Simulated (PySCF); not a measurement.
# SiBrCl₃: energy and gradient calculation

- system: SiBrCl₃
- method: HF/STO-3G, RHF (PySCF 2.14.0)

The geometry comes from this level: PBE0-D4/def2-TZVP. Figures and captions count atoms from 1; the log counts them from 0 in places.

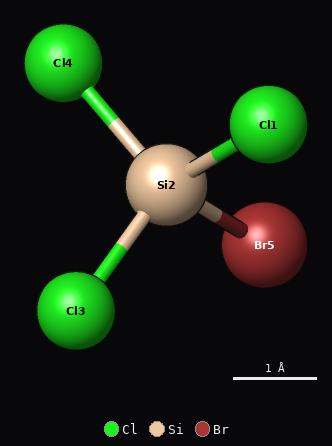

Figure 1. The structure as given in the input (ball-and-stick view, seen at a tilt; atoms are numbered from 1 in the order of the input).

The input (run.py)
```python
from pyscf import gto

mol = gto.M(
    atom='''
Cl    -0.852900    -0.217700     1.821600
Si     0.003400    -0.042600    -0.003200
Cl     1.690500    -1.158200    -0.059200
Cl    -1.285700    -0.709700    -1.412800
Br     0.494400     2.054400    -0.387900
''',
    charge=0,
    max_memory=1860,
    verbose=3,
    basis='sto-3g',
)

mf = mol.RHF()
mf.conv_tol = 1e-10
mf.kernel()
if not mf.converged:
    mf = mf.newton().run(mf.mo_coeff, mf.mo_occ)

e_final = mf.e_tot
print('Final energy', e_final)
grad = mf.nuc_grad_method().kernel()
mf.analyze()
```

Hardware: 1 thread of Intel Xeon @ 2.70GHz, 189 GiB of memory available, shared host.

Command:
```bash
OMP_NUM_THREADS=1 python run.py
```

What the program printed
```
converged SCF energy = -4194.20971968179
Final energy -4194.2097196817895
--------------- RHF gradients ---------------
         x                y                z
0 Cl     0.0130675508     0.0043767994    -0.0272806725
1 Si    -0.0071433030    -0.0303819301     0.0055727797
2 Cl    -0.0244737653     0.0182538853     0.0004994858
3 Cl     0.0194606361     0.0116466152     0.0204940498
4 Br    -0.0009111186    -0.0038953698     0.0007143573
----------------------------------------------
**** MO energy ****
MO #1   energy= -484.521915736974  occ= 2
MO #2   energy= -103.723071808231  occ= 2
MO #3   energy= -103.723065445892  occ= 2
MO #4   energy= -103.723052522065  occ= 2
MO #5   energy= -68.2459383380193  occ= 2
MO #6   energy= -63.2490196424567  occ= 2
MO #7   energy= -57.7989268475399  occ= 2
MO #8   energy= -57.7967052528585  occ= 2
MO #9   energy= -57.7967052485613  occ= 2
MO #10  energy= -10.4116349748356  occ= 2
MO #11  energy= -10.4114170170201  occ= 2
MO #12  energy= -10.4114065739513  occ= 2
MO #13  energy= -9.19688693636989  occ= 2
MO #14  energy= -7.85564493990973  occ= 2
MO #15  energy= -7.85536043090504  occ= 2
MO #16  energy= -7.85534994997784  occ= 2
MO #17  energy= -7.84951697484339  occ= 2
MO #18  energy= -7.84950315493349  occ= 2
MO #19  energy= -7.84950058315155  occ= 2
MO #20  energy= -7.84948411705386  occ= 2
MO #21  energy= -7.84932416097397  occ= 2
MO #22  energy= -7.84932342333422  occ= 2
MO #23  energy= -6.94854942876178  occ= 2
MO #24  energy= -6.93539617068761  occ= 2
MO #25  energy= -6.93539614664945  occ= 2
MO #26  energy= -6.21149925949287  occ= 2
MO #27  energy= -4.23657561293723  occ= 2
MO #28  energy= -4.23657504312717  occ= 2
MO #29  energy= -4.23640504320192  occ= 2
MO #30  energy= -2.30455578338339  occ= 2
MO #31  energy= -2.30008526056634  occ= 2
MO #32  energy= -2.30008523816146  occ= 2
MO #33  energy= -2.28767871905888  occ= 2
MO #34  energy= -2.28767871903403  occ= 2
MO #35  energy= -1.1240470705741   occ= 2
MO #36  energy= -1.05697640364471  occ= 2
MO #37  energy= -1.05696500106584  occ= 2
MO #38  energy= -0.939049605218944 occ= 2
MO #39  energy= -0.667377384425031 occ= 2
MO #40  energy= -0.54222572837912  occ= 2
MO #41  energy= -0.542223068198943 occ= 2
MO #42  energy= -0.527435929267533 occ= 2
MO #43  energy= -0.457798949510103 occ= 2
MO #44  energy= -0.457796507188135 occ= 2
MO #45  energy= -0.436584769876988 occ= 2
MO #46  energy= -0.436581648059867 occ= 2
MO #47  energy= -0.436231397111026 occ= 2
MO #48  energy= -0.412152428581912 occ= 2
MO #49  energy= -0.37767592487166  occ= 2
MO #50  energy= -0.377675036237413 occ= 2
MO #51  energy= 0.191138924086532  occ= 0
MO #52  energy= 0.310819873908164  occ= 0
MO #53  energy= 0.318581085149437  occ= 0
MO #54  energy= 0.318597441717643  occ= 0
 ** Mulliken atomic charges  **
charge of    0Cl =     -0.24041
charge of    1Si =      0.82782
charge of    2Cl =     -0.24042
charge of    3Cl =     -0.24040
charge of    4Br =     -0.10659
Dipole moment(X, Y, Z, Debye):  0.21389,  0.91469, -0.16789
```

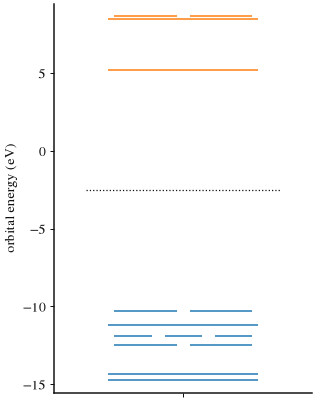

Figure 2. Orbital energies near the frontier; the dotted line parts filled from empty levels, and levels within 0.02 eV of each other stand side by side. Highest filled −10.28 eV, lowest empty 5.20 eV, 15.48 eV apart.

Key numbers

```csv
quantity,value
outcome,converged
total energy,−4194.209720 hartree
basis functions,54
largest force,1.630 eV/Å
HOMO,−10.28 eV
LUMO,5.20 eV
dipole moment,0.95 D
wall time,4.2 s
peak memory,0.13 GiB
```
